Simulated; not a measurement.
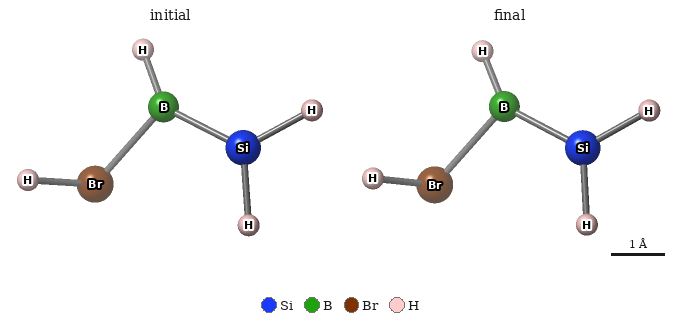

The structure of BSiH4Br before (left) and after (right) a relaxation, at one scale.

Style: ball-and-stick. Shown at a tilt.

Method: RKS PBE0-D4/def2-TZVP. Settings: force threshold 0.005 eV/Å; at most 200 steps.

> Describe what moved and what it gained.

The energy falls by 1.00 kcal/mol in 6 accepted moves (7 points after the start). The largest force component goes from 0.62 to 0.003 eV/Å. The line search rejected the trial step at point 6 of the run, counted from 0. An H atom moves most after the best rigid fit: 0.11 Å. Largest moves by element: H 0.11 Å, Si 0.04 Å, B 0.02 Å, Br 0.01 Å. Some distances before and after: Br–H 1.508 → 1.457 Å, B–Si 1.861 → 1.835 Å, B–Br 2.041 → 2.067 Å, B–H 1.208 → 1.186 Å. Among the angles between lasting bonds that change: B–Br–H 111.1° → 107.8°, Si–B–H 138.9° → 141.5°. Cost: 34 s on 2 threads of Arm Neoverse V1 (shared host).
